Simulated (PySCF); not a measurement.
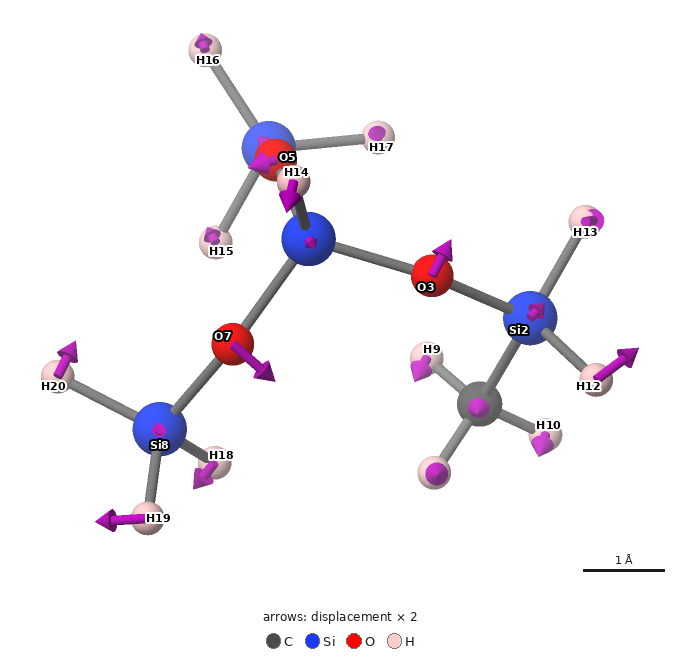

A relaxation of CH12O3Si4. The starting structure is drawn; purple arrows show the displacements, 2 times their true length. The two geometries are superimposed by the best rigid fit.

Style: ball-and-stick. Shown from a free direction.

The start comes from GFN2-xTB.

Computed with PBE0-D3(BJ)/def2-SVP geometry optimisation, gas phase (PySCF 2.14.0, density-fitted response routines). 

Q: Describe the change and its energy.

A: The largest move after the best rigid fit is that of an O atom, 0.37 Å. Largest moves by element: O 0.37 Å, H 0.36 Å, C 0.18 Å, Si 0.15 Å. Near-neighbour distances that change, for instance: O–Si 1.618 → 1.661 Å, H–Si 1.441 → 1.472 Å, H–Si 1.466 → 1.496 Å, O–Si 1.608 → 1.636 Å. Among the angles between lasting bonds that change: O–Si–H 102.5° → 108.7°, Si–O–Si 149.5° → 143.5°, O–Si–H 102.5° → 107.9°. Among other motions, groups turn about O–Si by about 45°, O–Si by about 35°, O–Si by about 25°. Over 40 geometry steps the energy falls by 35.8 kJ/mol.

Time and hardware: the PBE0-D3(BJ)/def2-SVP geometry optimisation behind this (20 atoms in its input) took 33 min of wall time on one thread (processor not recorded).
